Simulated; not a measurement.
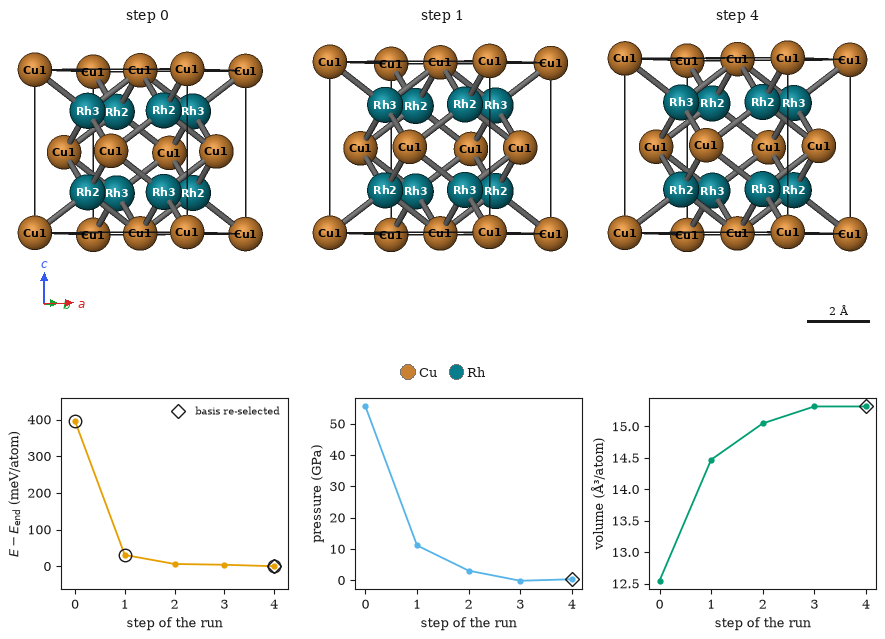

Frames of a relaxation of crystalline CuRh$_{2}$ (built on the fluorite_225 type) (coarse preliminary run), marked on the history of the run. The picture is a ball-and-stick view of the conventional cell (4 times the calculation's cell), seen from a free direction. Lengths and directions refer to the drawn axes.

Case: fluorite type (Fm-3m, No. 225).

Computed with an electronic-structure code, DFT PBE, scalar-relativistic, plane waves, PAW.

Input
```yaml
crystal:
  lattice:
    - [0.0, 2.6598035406, 2.6598035406]
    - [2.6598035406, 0.0, 2.6598035406]
    - [2.6598035406, 2.6598035406, 0.0]
  atoms:
    - { symbol: Cu, position: [0.0, 0.0, 0.0] }
    - { symbol: Rh, position: [0.25, 0.25, 0.25] }
    - { symbol: Rh, position: [0.75, 0.75, 0.75] }
basis:
  ecutwfc: 420
kpoints:
  mp_grid: { grid: [6, 6, 6] }
hamiltonian:
  xc: pbe
scf:
  occupations: { method: gaussian, width: 0.1 }
  lower_state_search: "off"
output:
  forces: true
  stress: true
  eigenvalues: true
relax:
  adjacent_minimum: "off"
  f_tol: 0.04
  max_steps: 70
  cell: { stress_tol: 0.4 }
```

Run as
```bash
dft run input.yaml --threads 1 --pin off --max-ram 2560MiB --backend cpu --events-out ev --progress --plain --runs-dir out
```

> Describe the path.

No atom moves by more than 0.005 Å relative to the cell. The drawn cell changes as follows: a = b = c 5.320 → 5.686 Å (+6.9 %); the volume changes by +22.1 %. Among the contacts that change: Rh2–Rh3 2.660 → 2.843 Å, Cu1–Rh2 2.303 → 2.462 Å. The space group stays Fm-3m (No. 225). After 3 accepted moves (4 points after the start) the energy has fallen by 396 meV per atom. All forces vanish by symmetry, so only the cell relaxes. The pressure goes from 55.52 to 0.30 GPa. The SCF was repeated once at an unchanged geometry on a basis and grid sized afresh for the cell, which shifted the energy by 4.0 meV per atom at most. The run took 4.2 s on 1 thread of Intel(R) Xeon(R) 6975P-C (Granite Rapids), with other jobs on the host, peak memory 0.36 GiB. Energy changes below include the shifts from bases selected anew. From step 0 to 1: volume +15.3 %, energy −365 meV per atom. From step 1 to 4: volume +5.9 %, energy −30.8 meV per atom.

```
step  E − E(0), meV/atom  pressure, GPa  volume, Å³/atom                      note
   0                0.00          55.52           12.545                          
   1             -365.30          11.12           14.470                          
   2             -389.90           3.06           15.048                          
   3             -392.09          -0.17           15.317                          
   4             -396.08           0.30           15.317  same geometry, new basis
```
